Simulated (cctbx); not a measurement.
# What bonding does to the structure factors of GaPt₃

GaPt₃ in the cubic space group Pm3̄m, with a = 3.943 Å. Static structure factors of the conventional cell, from a PBE density from GPAW (a 450 eV cutoff and 6 × 6 × 6 k-points), are set against those of free spherical atoms at the same places. The cell and the atoms were relaxed with PBE first. The right panel gives the relative changes of the structure factors for X-rays and for electrons, without the weakest reflections.

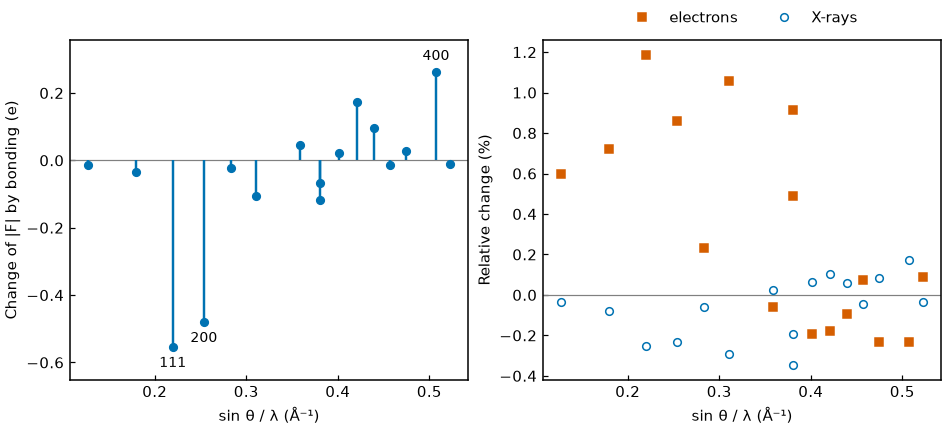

Among the reflections shown the largest change is on 111: |F| goes from 218.17 to 217.62 e, a change of −0.3 %. Electrons feel the nuclei and the electrons together, and at low angles the two nearly cancel, so the same change of density weighs more: for electrons the structure factor of 111 changes by 1.2 %, for X-rays by −0.3 %.

The structure is taken as given: this run doesn't tell whether it is the form that the compound takes at room conditions.

Values given without a source come from calculations.

Measured cost of this study's runs, whether or not they are used above (GaPt3), on shared hosts:

| program | run | level | atoms | k-mesh | cutoff | hardware | wall time |
| --- | --- | --- | --- | --- | --- | --- | --- |
| GPAW | SCF and density | PBE | 4 | 6×6×6 | 450 eV | 4 MPI ranks of Arm Neoverse N1 | 14 s |
| cctbx | structure factors | – | – | – | – | 1 thread of Arm Neoverse N1 | 0.42 s |

Each time is that of one step. Some steps read the files of earlier runs, which need not all be listed here.
